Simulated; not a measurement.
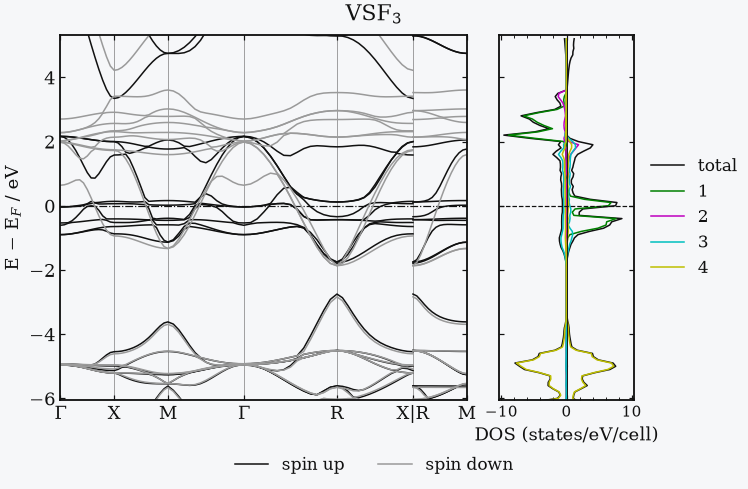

Band structure and density of states. Energies are counted from the Fermi level. The partial curves are projected on Löwdin-orthogonalised atomic shells. Spin-down states are drawn negative.

Calculation on VSF₃, space group Pm-3m (No. 221), 5 atoms in the cell.

Level of theory: DFT PBE, scalar-relativistic, plane waves, PAW, spin-polarised, 10×10×10 k mesh, 420 eV cutoff, Gaussian smearing of 0.1 eV.

**The numbered curves are projections. Which is which? The candidates: F 2p, S 3p, V 3d, V 4s.**

1 is V 3d; 2 is V 4s; 3 is S 3p; 4 is F 2p.

**Metal, semiconductor or insulator?**

A metal: bands cross the Fermi level along this path.

The structure is an invented one, so it need not be a known or stable phase.

The PBE single point behind this (5 atoms in its input) took 3.7 min of wall time on one thread of Intel Xeon Platinum 8488C (Sapphire Rapids), with a peak memory of 1.5 GiB. The host was shared, so the time is rough. The program was a development build.
